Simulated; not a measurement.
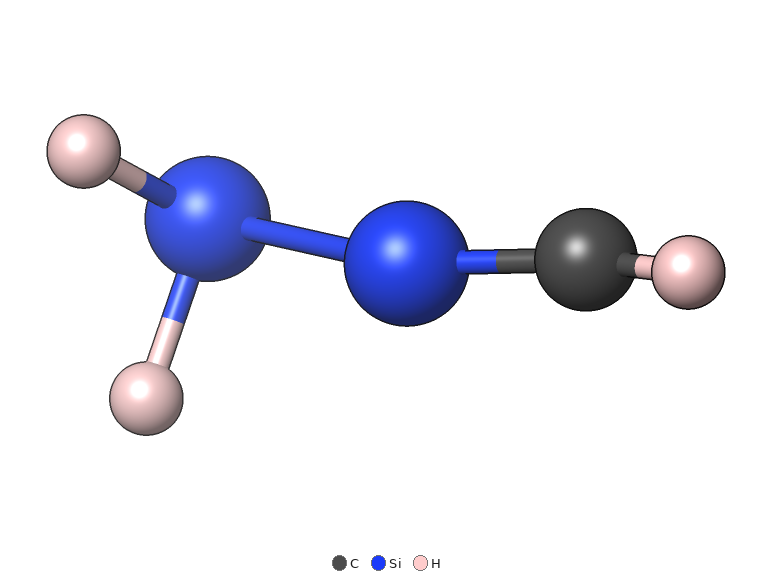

Figure made from data computed with an electronic-structure code.

A ball-and-stick model of a molecule.

Charge −1, singlet.

### Which formula does it have?

CH₃Si₂⁻, 6 atoms: 1 carbon, 3 hydrogen and 2 silicon.

### How many sets of symmetry-equivalent atoms are there?

5: 1 C, 1 Si, 1 Si, 1 H, 2 H.

The PBE0-D4/def2-TZVPD run behind this (6 atoms in its input) took 11 s of wall time on 2 threads of Intel Xeon 6975P-C. The host was shared, so the time is rough. The program was a development build.
